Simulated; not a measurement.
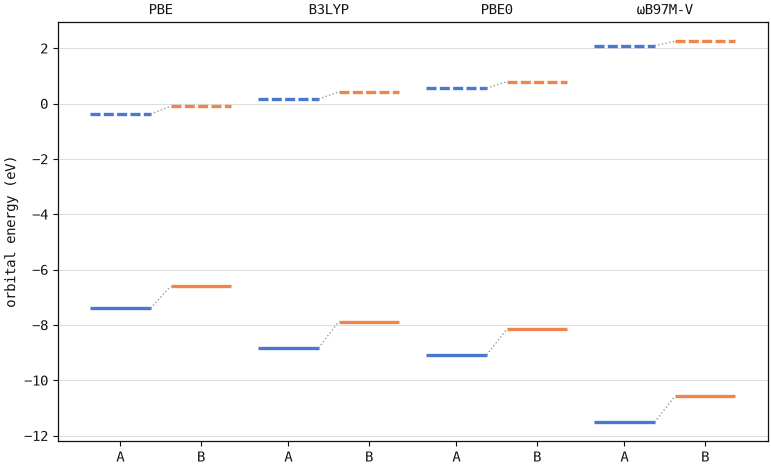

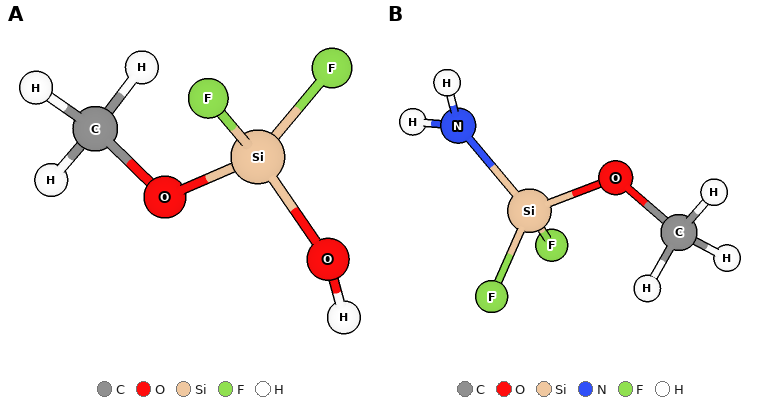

One change: A, CH₄F₂O₂Si (SMILES CO[Si](O)(F)F), becomes B, CH₅F₂NOSi (SMILES CO[Si](N)(F)F). OH on Si is replaced by NH₂. HOMO (solid) and LUMO (dashed) computed in def2-TZVPP at PBE0-D4/def2-TZVP geometries, both minima by their frequencies, gas phase. Empty levels above zero depend strongly on the basis.

Q: What does the change do to HOMO and LUMO?

A: PBE: the HOMO rises by 0.80 eV, the LUMO rises by 0.30 eV, and the separation goes from 7.01 to 6.51 eV. B3LYP: the HOMO rises by 0.95 eV, the LUMO rises by 0.25 eV, and the separation goes from 9.00 to 8.30 eV. PBE0: the HOMO rises by 0.93 eV, the LUMO rises by 0.23 eV, and the separation goes from 9.64 to 8.95 eV. ωB97M-V: the HOMO rises by 0.93 eV, the LUMO rises by 0.15 eV, and the separation goes from 13.61 to 12.82 eV.

Q: Do the functionals agree on the effect?

A: They agree on the direction for both levels; the HOMO shift lies between 0.80 and 0.95 eV and the LUMO shift between 0.15 and 0.30 eV, while the separations themselves differ by up to 6.6 eV between functionals.

Caveats: one conformer of each flexible molecule.
